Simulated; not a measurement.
# ScBi (model cell, started as zinc blende): phonons and vibrational spectra, part 2 of 3

Wanted: phonon frequencies of ScBi (model cell, started as zinc blende) and what follows from them.

DFT PBEsol, scalar-relativistic, plane waves, norm-conserving pseudopotentials.

So far. Step 3 (Tight relaxation): The forces vanish by symmetry and the pressure is -0.002 GPa, within the tolerances set. The cell now holds 36.58 Å³/atom. The relaxed cell has a = 6.639 Å (conventional setting).

The structure was built from a prototype and need not be the compound's stable phase.

### 4. Modes at Γ

The zone centre comes first: it holds the modes that light can see, as far as symmetry allows. The response to a homogeneous field gives the Born charges and the dielectric tensor, and its change with displacement the Raman tensors.

The input, input.yaml:

```yaml
crystal:
  lattice:
    - [0.0, 3.3196857939, 3.3196857939]
    - [3.3196857939, 0.0, 3.3196857939]
    - [3.3196857939, 3.3196857939, 0.0]
  atoms:
    - { symbol: Sc, position: [0.0, 0.0, 0.0] }
    - { symbol: Bi, position: [0.25, 0.25, 0.25] }
kpoints:
  mp_grid: { grid: [8, 8, 8] }
hamiltonian:
  xc: pbesol
  pseudopotentials: { kind: nc }
scf:
  occupations: { method: fixed }
output:
  eigenvalues: true
phonons:
  method: dfpt
  dielectric: true
  rigid_motions: translations
  raman: true
```

The run is started by

```bash
$ dft run input.yaml --threads 4 --pin off --max-ram 10240MiB --backend cpu --events-out ev --progress --plain --runs-dir out
```

Numbers of over 12 decimals in the logs are rounded to 6 here.

Output:

```text
[...]
Crystal: 2 atoms, lattice volume = 73.168 Å³
Basis set: ecut = 1061.244064 eV, 5769 PW (Γ), exchange–correlation on 100×100×100 points (8 copies of the dense FFT grid, shifted against one another)
Bands: 17, of which v1, the nominal top of the filled ones, is band 13 counted from 1 (12 counted from 0)
Symmetry: 24 space group operations
k-points: 95 of 512 (irreducible under 4 space group operations, time reversal used)
[...]
SCF iter   1: F=—  HF=-3538.311584 eV  |F-HF|=—  |Δ(HF+E_count)|=         —  Δρ=3.95e-2  dr2=1.27e0  ethr=3.10e-3  ⟨swp⟩=4.0  Hψ=6155  notcnv=0  defer=22
[...]
SCF iter  11: F=-3538.033713 eV  HF=-3538.033713 eV  |F-HF|=1.82e-12  |Δ(HF+E_count)|=  2.68e-11  Δρ=5.93e-8  dr2=2.06e-12  ethr=1.00e-12  ⟨swp⟩=9.3  Hψ=10477  notcnv=0
SCF 1 converged in 11 iterations: F = -3538.033713 eV  dr2 = 2.06e-12
DFPT response loops at Γ: preconditioner auto → none (the input reference at scf.mixing.eps_inf says where Resta's filter doesn't serve); β = 0.50; Broyden in place of MSR1
── the response to a field inside a basis, on 8×8×8 k-points: an SCF that follows is theirs, and a resumed run solves both again ──
Bands: 14, of which v1, the nominal top of the filled ones, is band 13 counted from 1 (12 counted from 0)
k-points: 60
[...]
Eigensolver: Dense (60 Hₖ)
SCF iter   1: F=—  HF=-3538.029052 eV  |F-HF|=—  |Δ(HF+E_count)|=         —  Δρ=6.85e-5  dr2=4.34e-7  ethr=1.00e-1
[...]
SCF iter   5: F=-3538.029053 eV  HF=-3538.029053 eV  |F-HF|=4.55e-12  |Δ(HF+E_count)|=  5.14e-10  Δρ=1.46e-7  dr2=6.64e-12  ethr=1.15e-12
SCF 1 converged in 5 iterations: F = -3538.029053 eV  dr2 = 6.64e-12
[...]
SCF converged after 11 iterations
Free energy (F): -3538.033713 eV
[...]
Internal energy: -3538.033713 eV  (E = F + TS)
E sigma→0 (E₀):  -3538.033713 eV
Fermi energy:    5.916458 eV
[...]
--- Band table (eV; the first three rows and the last of 95) ---
  k-point 0: bands = [... 9 lower, -3.7544, 5.6597, 5.6597, 5.6597, 8.1089, 8.1089, 8.6643, 11.3481]
  k-point 1: bands = [... 9 lower, -3.6843, 5.2775, 5.6900, 5.6900, 8.0754, 8.0754, 9.0664, 10.6857]
  k-point 2: bands = [... 9 lower, -3.5065, 4.5941, 5.7538, 5.7538, 8.0491, 8.0491, 9.1262, 10.2568]
  k-point 94: bands = [... 9 lower, -3.0543, 4.6646, 4.6962, 5.7091, 7.3257, 8.0886, 8.2994, 8.6651]
--- Phonons (Γ-DFPT): 2 representative perturbations + reference, on 95 of 512 k-points (Σ response iterations 7) ---
  k mesh reduced under 4 symmetry operations, with k and −k counted as one. Each operation leaves every solved perturbation unchanged. A smaller set is not considered because the run solves the response to a homogeneous field
  ASR residual: 8.828e-5 → 0.000e0 eV/Å²; symmetrization residual: 1.305e-5 eV/Å²
  ASR residual per site (eV/Å²): 3.29e-5 8.83e-5
  Γ frequencies (cm⁻¹): 0.00 0.00 0.00 188.56 188.56 188.56
  ε∞ (high-frequency dielectric tensor):
       10.383419     0.000000    -0.000000
        0.000000    10.383419     0.000000
       -0.000000     0.000000    10.383419
  ε⁰ (static dielectric tensor: ions relaxed, cell fixed):
       13.959758    -0.000000    -0.000000
       -0.000000    13.959758     0.000000
       -0.000000     0.000000    13.959758
  ε⁰ − ε∞ (ionic part):
        3.576339    -0.000000    -0.000000
       -0.000000     3.576339     0.000000
       -0.000000     0.000000     3.576339
  softest optical mode at Γ: 188.56 cm⁻¹; the repairs (sum rule, projections) moved no ω² at Γ by more than (0.82 cm⁻¹)²
  Born effective charges Z* (e; rows j = field, columns β = displacement):
    site 0:
         2.64484   -0.00000   -0.00000
        -0.00000    2.64484   -0.00000
        -0.00000   -0.00000    2.64484
    site 1:
        -2.64484    0.00000    0.00000
         0.00000   -2.64484    0.00000
         0.00000    0.00000   -2.64484
  Z* charge neutrality: 8.164e-4 e pre-enforcement
  solved inside a basis spanned on kpoints, on 8×8×8 k-points transformed towards the longest dipole: ε∞ is read to err by 3.2e-2, Z* by 1.6e-2 e (field_mesh: kpoints solves on kpoints); Z* is corrected for what the basis lacks
  Raman tensors (in the event stream and the table raman_tensors.tsv): an entry may err by 7.3e-2 Å², one of the second-order susceptibility by 1.4e0 pm/V (basis, points and sum rule); their sum over the sites missed zero by 7.778e-5 Å² ahead of its enforcement
  optical modes at Γ without the LO–TO term, one row a degenerate level:
      ω (cm⁻¹)  modes    IR ((D/Å)²/amu)  static Raman (Å⁴/amu)  depolarisation
        188.56      3            13.0863               124.6134           0.750
  optical modes at Γ + LO–TO along q̂ = [1.0000, 0.0000, 0.0000]:
      ω (cm⁻¹)  modes    IR ((D/Å)²/amu)  static Raman (Å⁴/amu)  depolarisation
        188.56      2             8.7242                83.0756           0.750
        218.63      1             4.3621                 8.2804           0.750
  optical modes at Γ + LO–TO along q̂ = [0.0000, 1.0000, 0.0000]:
      ω (cm⁻¹)  modes    IR ((D/Å)²/amu)  static Raman (Å⁴/amu)  depolarisation
        188.56      2             8.7242                83.0756           0.750
        218.63      1             4.3621                 8.2804           0.750
  optical modes at Γ + LO–TO along q̂ = [0.0000, 0.0000, 1.0000]:
      ω (cm⁻¹)  modes    IR ((D/Å)²/amu)  static Raman (Å⁴/amu)  depolarisation
        188.56      2             8.7242                83.0756           0.750
        218.63      1             4.3621                 8.2804           0.750
```

Run time: 3.2 min. Hardware: 4 threads of Arm Neoverse V2, shared host; peak memory 2.3 GiB; 13 min of CPU time.

Numbers from this step:

```
sum-rule residual before enforcement                    : 8.83e-5 eV/Å²
miss of the charge sum rule                             : 8.16e-4 e
estimated error of the dielectric tensor                : 0.03211
estimated error of the Born charges                     : 0.01638 e
point group                                             : -43m
highest optical mode at the zone centre (no LO-TO term) : 188.6 cm⁻¹
lowest optical zone-centre mode                         : 188.6 cm⁻¹
mean high-frequency dielectric constant                 : 10.38
largest Born charge (third of the trace)                : 2.645 e
mean static dielectric constant                         : 13.96
top of the zone-centre spectrum with the field          : 218.6 cm⁻¹
```

Without the LO-TO term. Patterns of degenerate modes are one choice out of their space. Modes at Γ, with each element's share of the kinetic energy:

| mode | frequency (cm⁻¹) | symmetry | Sc % | Bi % |
| --- | --- | --- | --- | --- |
| 1 | 0.0 | acoustic | 18 | 82 |
| 2 | 0.0 | acoustic | 18 | 82 |
| 3 | 0.0 | acoustic | 18 | 82 |
| 4 | 188.6 | T2 | 82 | 18 |
| 5 | 188.6 | T2 | 82 | 18 |
| 6 | 188.6 | T2 | 82 | 18 |

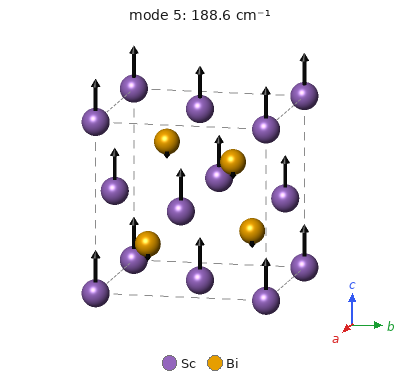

Displacement patterns of mode 5 at Γ; arrows are exaggerated. Some periodic images of atoms are drawn too.

Optical modes at the zone centre, without and with the macroscopic field of the longitudinal modes; each column is sorted by frequency, so a row need not hold one and the same mode. Modes with and without the field, by row:

| rank among optical modes | no field (cm⁻¹) | q along (1, 0, 0) (cm⁻¹) |
| --- | --- | --- |
| 1 | 188.6 | 188.6 |
| 2 | 188.6 | 188.6 |
| 3 | 188.6 | 218.6 |

Born charge (rows field, columns displacement) (e), principal values of the symmetric part by kind of site:

| atom | atoms with these values | low | middle | high | mean |
| --- | --- | --- | --- | --- | --- |
| Sc1 | 1 | 2.64 | 2.64 | 2.64 | 2.64 |
| Bi2 | 1 | -2.64 | -2.64 | -2.64 | -2.64 |

In full for Bi2:

```
-2.64  0.00  0.00
 0.00 -2.64  0.00
 0.00  0.00 -2.64
```

High-frequency dielectric tensor:

```
10.38  0.00  0.00
 0.00 10.38  0.00
 0.00  0.00 10.38
```

Static dielectric tensor (ions relaxed, fixed cell):

```
13.96  0.00  0.00
 0.00 13.96  0.00
 0.00  0.00 13.96
```

Transverse modes. Lines of the infrared spectrum (strongest = 100):

| position (cm⁻¹) | label | relative intensity |
| --- | --- | --- |
| 189 | T2 | 100 |

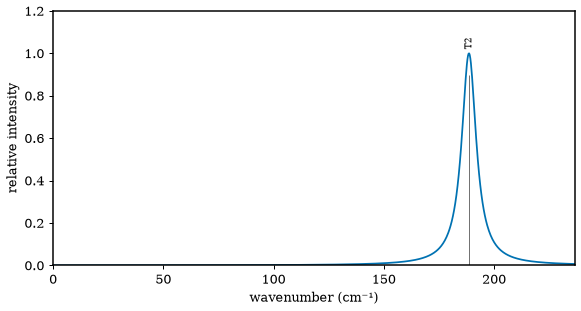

The infrared spectrum, broadened with Lorentzians of width 8 cm⁻¹; bars mark the lines.

Activity x (w_L - w)^4 (n + 1)/w, 532 nm, 300 K; the tensors are static ones, while 532 nm light lies above the computed direct gap, where resonance would change the heights; modes without the macroscopic field alone. Raman lines, with heights relative to the strongest:

| position (cm⁻¹) | label | relative intensity |
| --- | --- | --- |
| 189 | T2 | 100 |

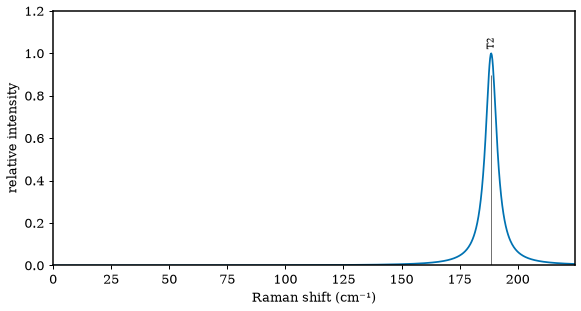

The Raman spectrum, broadened with Lorentzians of width 6 cm⁻¹; bars mark the lines.

Static second-order susceptibility (pm/V), twice the coefficient d of second-harmonic generation. Second order susceptibility, by row:

| field along | xx | yy | zz | yz | xz | xy |
| --- | --- | --- | --- | --- | --- | --- |
| x | 0 | 0 | 0 | 168.7 | 0 | 0 |
| y | 0 | 0 | 0 | 0 | 168.7 | 0 |
| z | 0 | 0 | 0 | 0 | 0 | 168.7 |

Before it was imposed, the acoustic sum rule was missed by 8.8e-5 eV/Å² and the charge sum rule by 8.2e-4 e. Small misses are needed for a sound result but don't prove that mesh and cutoff are converged. The lowest optical mode is real, 189 cm⁻¹.

### 5. The dispersion

Stability and thermal properties need the whole zone. Linear response on a 4×4×4 q mesh gives force constants as far as a supercell of that size would, and the tensors from the zone-centre run are typed in so that the long-range dipole term is interpolated apart.

input.yaml, the sections that differ from step 4:

```yaml
phonons:
  method: dfpt
  qmesh: [4, 4, 4]
  temperatures: { t_max: 1000, t_step: 50 }
  qpath:
    path:
      - [[0.0, 0.0, 0.0], [-0.5, -0.5, 0.0], [-0.375, -0.375, 0.25]]
      - [[-0.375, 0.0, 0.375], [0.0, 0.0, 0.0], [0.0, 0.0, 0.5], [-0.5, -0.25, 0.25], [-0.5, -0.5, 0.0]]
    npoints: 10
  non_analytic_term:
    high_frequency_dielectric_tensor: [[10.3834, 0.0, 0.0], [0.0, 10.3834, 0.0], [0.0, 0.0, 10.3834]]
    born_effective_charges:
      - { species: Sc, tensor: [[2.6448, 0.0, 0.0], [0.0, 2.6448, 0.0], [0.0, 0.0, 2.6448]] }
      - { species: Bi, tensor: [[-2.6448, 0.0, 0.0], [0.0, -2.6448, 0.0], [0.0, 0.0, -2.6448]] }
    source: "zone-centre run at this cell"
# crystal, kpoints, hamiltonian, scf, output: as in step 4
```

Output:

```text
Warning: phonons: the dynamical matrix that this run interpolates holds no multipole term above the dipole-dipole one, and a site of this crystal is no centre of inversion, so its interpolated transverse optical and acoustic branches and sound speeds can stay off near Gamma, and the density of states and the thermodynamics with them. What a run solves at a wave vector of phonons.qpoints, Gamma apart, where the deck admits one, is free of this, and under fd what a larger phonons.supercell samples
[...]
Crystal: 2 atoms, lattice volume = 73.168 Å³
Basis set: ecut = 1061.244064 eV, 5769 PW (Γ), exchange–correlation on 100×100×100 points (8 copies of the dense FFT grid, shifted against one another)
Bands: 17, of which v1, the nominal top of the filled ones, is band 13 counted from 1 (12 counted from 0)
Symmetry: 24 space group operations
k-points: 29 of 512 (time reversal used)
[...]
SCF iter   1: F=—  HF=-3538.311823 eV  |F-HF|=—  |Δ(HF+E_count)|=         —  Δρ=3.95e-2  dr2=1.28e0  ethr=3.10e-3  ⟨swp⟩=4.1  Hψ=1892  notcnv=0  defer=11
[...]
SCF iter  11: F=-3538.033713 eV  HF=-3538.033713 eV  |F-HF|=9.09e-13  |Δ(HF+E_count)|=  2.82e-11  Δρ=5.94e-8  dr2=2.00e-12  ethr=1.00e-12  ⟨swp⟩=9.2  Hψ=3213  notcnv=0
SCF 1 converged in 11 iterations: F = -3538.033713 eV  dr2 = 2.00e-12
NSCF: frozen V_eff on 29 k-points
[...]
DFPT response loops at q = (0, 0, 0) (fractional): preconditioner auto → none (the input reference at scf.mixing.eps_inf says where Resta's filter doesn't serve); β = 0.50; Broyden in place of MSR1
[...]
SCF converged after 11 iterations
Free energy (F): -3538.033713 eV
[...]
Internal energy: -3538.033713 eV  (E = F + TS)
E sigma→0 (E₀):  -3538.033713 eV
Fermi energy:    5.916458 eV
[...]
--- Band table (eV; the first three rows and the last of 29) ---
  k-point 0: bands = [... 9 lower, -3.7544, 5.6597, 5.6597, 5.6597, 8.1089, 8.1089, 8.6643, 11.3481]
  k-point 1: bands = [... 9 lower, -3.6843, 5.2775, 5.6900, 5.6900, 8.0754, 8.0754, 9.0664, 10.6857]
  k-point 2: bands = [... 9 lower, -3.5065, 4.5941, 5.7538, 5.7538, 8.0491, 8.0491, 9.1262, 10.2568]
  k-point 28: bands = [... 9 lower, -3.0543, 4.6646, 4.6962, 5.7091, 7.3257, 8.0886, 8.2994, 8.6651]
--- Phonons (Γ-DFPT): 2 representative perturbations + reference (Σ response iterations 6) ---
  ASR residual: 9.197e-5 → 0.000e0 eV/Å²; symmetrization residual: 3.406e-6 eV/Å²
  ASR residual per site (eV/Å²): 3.32e-5 9.20e-5
  Γ frequencies (cm⁻¹): 0.00 0.00 0.00 188.56 188.56 188.56
--- Phonons (arbitrary-q DFPT): 8 irreducible q on the 4×4×4 mesh ---
  q = [0.0000, 0.0000, 0.0000] (star 1, of the zone-centre solve; hermiticity 1.41e-6, symmetrization 8.26e-15): -0.00 -0.00 0.00 188.56 188.56 188.56
  q = [0.0000, 0.0000, 0.2500] (star 8, 2 solved perturbations on 288 of 512 k-point pairs; hermiticity 6.25e-7, symmetrization 4.39e-13, the responses' own estimated error 1.0e-4 eV/Å²): 10.27 10.27 54.09 191.38 191.38 217.85
[...]
q = [0.0000, 0.2500, 0.2500] (star 6, 4 solved perturbations in 528 linear systems a pass and spin channel, the states on 164 of 512 k-point pairs; hermiticity 1.25e-6, symmetrization 3.78e-13, the responses' own estimated error 1.0e-4 eV/Å²): 14.63 14.63 61.28 191.12 191.12 215.59
[...]
sum rule: each row above includes the acoustic sum rule's correction from the zone centre's row sums; it moved no ω² by more than (0.45 cm⁻¹)²
  mesh force constants: q→R imaginary residual 2.38e-18; ASR residual 9.197e-5 → 0.000e0 eV/Å²; symmetrization residual 1.998e-15 eV/Å²
  interpolated dispersion: 63 rows × 6 modes
  density of states and harmonic sums: on the 16×16×16 q-mesh, interpolated from the force constants of a 4×4×4 supercell (with the dipole–dipole term of supplied tensors)
  largest difference from the sums on the solved wave vectors: F 2.34e-3 eV, S 3.21e-6 and C_V 5.23e-7 eV/K
  zero-point energy: 0.044194 eV/cell   skipped modes (ω ≤ 0): 16, of them read as no rigid motion or as one in doubt: 13 (4.004e-2 modes/cell left out, lowest -7.13 cm⁻¹)   left out of the sums: 6.80e-3 of the cell's modes: C_V's classical limit lies that fraction below 3 k_B per atom; for a crystal, a wire or a layer, F and S can be off by more, and a phonons.interpolated_qmesh denser along its periods is the remedy for the sampling
```

It took 5.8 min on 4 threads; peak memory 4.3 GiB.

Numbers from this step:

| Item | Value |
| --- | --- |
| sum-rule residual before enforcement | 9.20e-5 eV/Å² |
| lowest frequency on the path | -7.147 cm⁻¹ |
| highest frequency on the path or at a solved wavevector | 218.6 cm⁻¹ |
| lowest mode on the q mesh (acoustic modes at Γ apart) | 10.27 cm⁻¹ |

(Part 2 of 3 ends here.)

[Logs are printed without paths, hosts, clocks, repeated set-up lines and the standing remarks that a program may print on its own settings, such as how far it seeks lower states.]

[Hosts, paths, dates, database ids (printed as entryN), source tags and the programs' standing remarks are cut or masked in the printed files.]
